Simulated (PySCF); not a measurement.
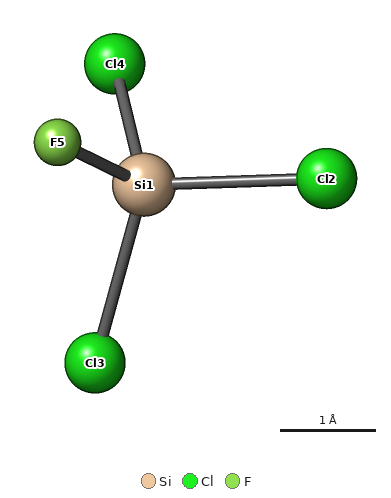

The input geometry of the first run (ball-and-stick view, seen at a tilt; atoms are numbered from 1 in the order of the input). Bond lengths as drawn: Cl–Si 2.01 Å and F–Si 1.57 Å.

**What a change does: single-point calculation on SiCl3F**

System: SiCl3F.
Method of the first run: RKS PBE-D4/def2-TZVPP, density fitting (PySCF 2.14.0).

The geometry comes from this level: PBE0-D4/def2-TZVP. Text and figures count atoms from 1; the logs count them from 0 in places.

**Input, the first run**
```python
import json, numpy as np
from pyscf import gto, scf, dft, mp, cc
EV, BOHR = 27.211386245988, 0.529177210903
mol = gto.M(atom="""
Si -1.090206 0.272562 0.100533
Cl -0.621252 -1.313185 -1.049755
Cl -2.269378 -0.289458 1.634004
Cl -1.990420 1.701654 -0.997185
F 0.242715 0.867486 0.692059
""", basis="def2-tzvpp", charge=0, spin=0, max_memory=8670, verbose=0)
def mean_field(mol, dm=None):
    mf = dft.RKS(mol, xc="pbe").density_fit()
    mf.conv_tol = 1e-9; mf.grids.level = 4
    mf.kernel(dm0=dm)
    if not mf.converged: mf = mf.newton().run(mf.mo_coeff, mf.mo_occ)
    assert mf.converged
    return mf
def d4(mol):
    from pyscf.dispersion.dftd4 import DFTD4Dispersion
    real = gto.M(atom=[(mol.atom_pure_symbol(i), mol.atom_coord(i)) for i in range(5)], unit='B', charge=mol.charge, spin=None, basis='def2-svp', verbose=0)
    r = DFTD4Dispersion(real, xc="pbe", atm=True).get_dispersion(grad=True); return r["energy"], r["gradient"]
def energy_and_gradient(mol, dm=None):
    mf = mean_field(mol, dm); e, g = d4(mol)
    return mf, (mf.e_tot + e) * EV, (mf.nuc_grad_method().kernel()[:5] + g) * EV / BOHR
out = {}
mf = mean_field(mol); e = d4(mol)[0]
out.update(energy=(mf.e_tot + e) * EV, converged=True, dispersion=e * EV)
out['s2'] = mf.spin_square()[0]; out['nelec'] = mol.nelec
print(f"Total energy {out['energy']:.6f} eV, <S^2> {out['s2']:.4f}")
json.dump(out, open("out.json", "w"), default=float)
```

Launched with:
```bash
OMP_NUM_THREADS=4 python run.py
```

Hardware: 4 threads of Arm Neoverse V2, 23 GiB of memory available, shared host.

**Output (the first run)**
```
Total energy -48149.605016 eV, <S^2> 0.0000
```

The input of the second run differs as follows (lines with − go, lines with + come):
```diff
-    mf = dft.RKS(mol, xc="pbe").density_fit()
+    mf = dft.RKS(mol, xc="pbe0").density_fit()
-    r = DFTD4Dispersion(real, xc="pbe", atm=True).get_dispersion(grad=True); return r["energy"], r["gradient"]
+    r = DFTD4Dispersion(real, xc="pbe0", atm=True).get_dispersion(grad=True); return r["energy"], r["gradient"]
```

How does the second run compare with the first run?

The total energies belong to different models, so their difference says nothing on which is more stable or more accurate. The functional changes from PBE to PBE0.

**Output (the second run)**
```
Total energy -48153.345654 eV, <S^2> 0.0000
```

**The two runs side by side**

| quantity | the first run | the second run |
| --- | --- | --- |
| outcome | converged | converged |
| total energy (hartree) | −1769.465347 | −1769.602813 |
| basis functions | 199 | 199 |
| wall time (shared host) | 9.3 s | 10 s |
